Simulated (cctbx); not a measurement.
# What bonding does to the structure factors of Nb₃Si

Nb₃Si in the cubic space group Pm3̄m; a = 4.064 Å. Static structure factors of the conventional cell, from a density by PBE in GPAW (a 450 eV cutoff and 6 × 6 × 6 k-points), are set against those of free spherical atoms at the same places. The cell and the atoms were relaxed with PBE first.

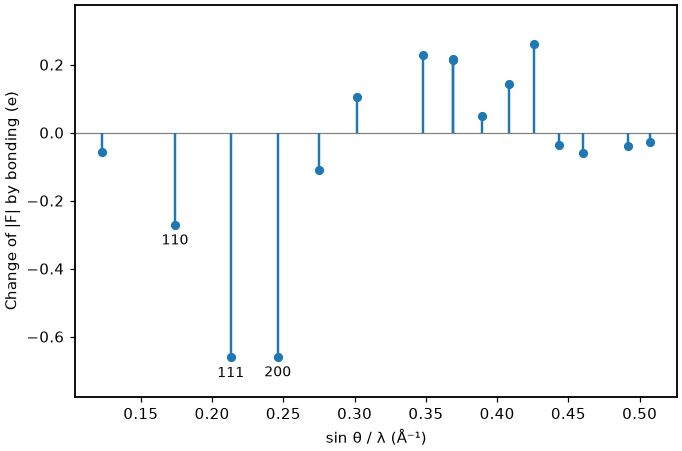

Among the reflections shown the largest change is on 111: |F| goes from 104.34 to 103.68 e, a change of −0.6 %. Past 0.35 Å⁻¹ no reflection shown changes by more than 0.27 e. The outer electrons, which bonding moves, are spread out in space, so they scatter to low angles; the compact cores rule the rest.

```
reflection  d (Å)  free atoms (e)  crystal (e)  change (e)
       100  4.064           24.83        24.77      −0.057
       110  2.874           23.38        23.11      −0.271
       111  2.346          104.34       103.68      −0.661
       200  2.032           99.11        98.45      −0.659
       210  1.818           20.24        20.13      −0.111
       211  1.659           19.46        19.56       0.104
       220  1.437           85.31        85.53       0.227
       221  1.355           17.64        17.85       0.215
```

The structure is taken as given: this run doesn't tell whether it is the form that the compound takes at room conditions.

Unless a measurement is named, the values are calculated.

Wall times in the study that this comes from, which may hold more runs than are used here (Nb3Si), on shared hosts:

| program | run | level | atoms | k-mesh | cutoff | hardware | wall time |
| --- | --- | --- | --- | --- | --- | --- | --- |
| GPAW | SCF and density | PBE | 4 | 6×6×6 | 450 eV | 4 MPI ranks of Arm Neoverse N1 | 12 s |
| cctbx | structure factors | – | – | – | – | 1 thread of Arm Neoverse N1 | 0.45 s |

Each time is that of one step. Some steps read the files of earlier runs, which need not all be listed here.
